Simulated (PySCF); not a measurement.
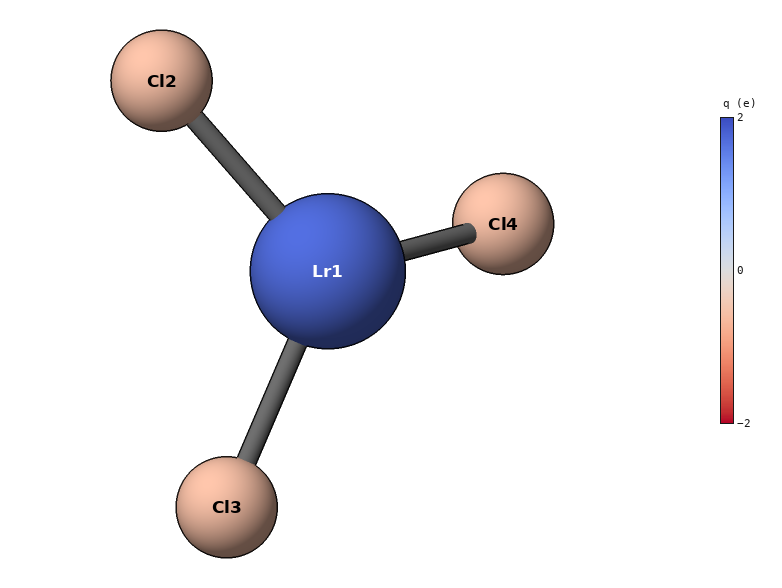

Atoms are coloured by their atomic polar tensor charges. The species is neutral and a spin singlet. Computed geometry: PBE/RSC97/def2-SVP with core potentials optimisation. Properties computed with RKS-based PBE, Lr Stuttgart RSC 1997 with ECP60, Cl def2-SVP; scalar-relativistic core potentials; density fitting (PySCF 2.14.0).

List the atomic polar tensor charges.

```csv
atom,value (e)
Lr1,1.71
Cl2,−0.57
Cl3,−0.57
Cl4,−0.57
```

The search tried a few shapes and spins; others may lie lower.

Run time: the PySCF run behind this (4 atoms in its input) needed 67 s (wall time) on 4 threads (processor not recorded).
